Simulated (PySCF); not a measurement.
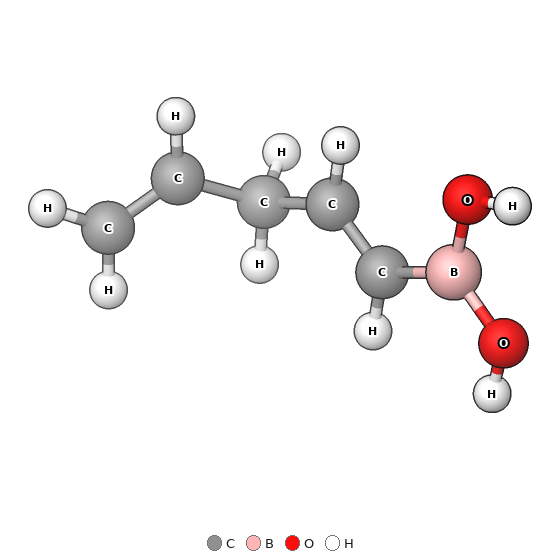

Geometry used (C₅H₉BO₂, SMILES C=CC/C=C/B(O)O).

Vertical TDDFT excitations, B3LYP/def2-SVPD in PySCF, at a GFN2-xTB geometry (no frequency check), gas phase.

Q: Predict the low-lying singlet excitations and the spectrum.

A: The lowest singlet lies at 5.70 eV (218 nm, f = 0.055); the brightest of the first 8 is S2 at 6.24 eV (199 nm), f = 0.307, mainly HOMO−1 → LUMO (53 %). No singlet lies below 3.1 eV (beyond 400 nm), so at this level no vertical transition falls in the visible.


```csv
state,E (eV),λ (nm),f,main character
S1,5.70,218,0.055,HOMO → LUMO (63 %)
S2,6.24,199,0.307,HOMO−1 → LUMO (53 %)
S3,6.38,194,0.010,HOMO → LUMO+1 (71 %)
S4,6.70,185,0.003,HOMO−1 → LUMO+1 (71 %)
S5,6.83,182,0.210,HOMO−1 → LUMO+2 (51 %)
S6,6.89,180,0.005,HOMO−2 → LUMO (88 %)
S7,7.15,173,0.001,HOMO → LUMO+3 (72 %)
S8,7.21,172,0.027,HOMO → LUMO+4 (72 %)
```

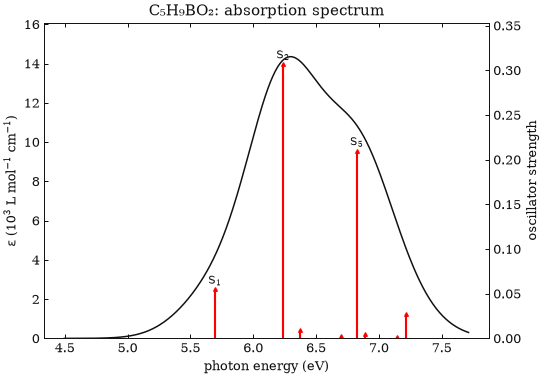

The lowest 8 singlet states are shown; each is broadened by a Gaussian of 1/e half-width 0.40 eV. Sticks give oscillator strengths (right axis).

Caveats: the tight-binding geometry is rougher than a DFT one and adds to the error; one conformer of a flexible molecule; core orbitals are frozen in the response.

Cost: the TDDFT B3LYP/def2-SVPD run behind this (17 atoms in its input) took 1.8 min (wall time) on one thread of Intel Xeon at 2.5 GHz, with a peak memory of 0.89 GiB. The host was shared with other jobs, which can slow a run.
